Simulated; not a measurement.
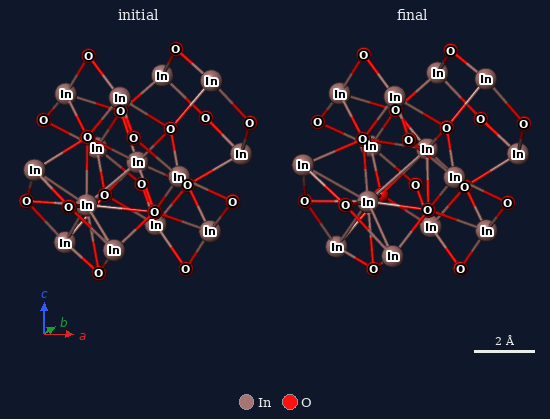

The structure of a defect cell of composition In33O48 (cell charge +2) before (left) and after (right) a relaxation, at one scale.

A ball-and-stick model of the atoms within 4.2 Å of the atom that moves most (axes of the cell of the calculation (origin shifted)), seen slightly off an axis.

Computed with DFT, PBEsol, PAW, plane waves. (plane-wave cutoff 420 eV; k-point mesh 1 × 1 × 1; mesh shifted by (0.25, 0.25, 0.25); collinear spin; atoms relaxed in a fixed cell; force threshold 0.03 eV/Å; at most 80 steps)

> Describe what moved and what it gained.

The atom that moves furthest is an In atom (0.69 Å along [1 1 1]). By element the largest moves are In 0.69 Å, O 0.20 Å. The lattice vectors keep their values. Among the contacts that change: In–In 2.304 → 2.759 Å, In–In 2.348 → 2.786 Å, In–In 2.381 → 2.760 Å, In–O 2.153 → 2.532 Å. Among the angles between lasting bonds that change: In–O–In 123.6° → 147.6°, In–O–In 125.2° → 147.6°, In–O–In 127.0° → 147.7°. The energy falls by 6.416 eV per cell of the calculation in 5 geometry steps. The largest force component goes from 5.9 to 0.016 eV/Å. The program noted that the starting moments weren't kept. The run took 14 s on 1 × NVIDIA GB300 Max-Q with 8 threads of Arm Neoverse-V2, peak memory 2.2 GiB.

Limits of the set-up: the cell is charged, on a uniform background, and energies carry no finite-size correction.
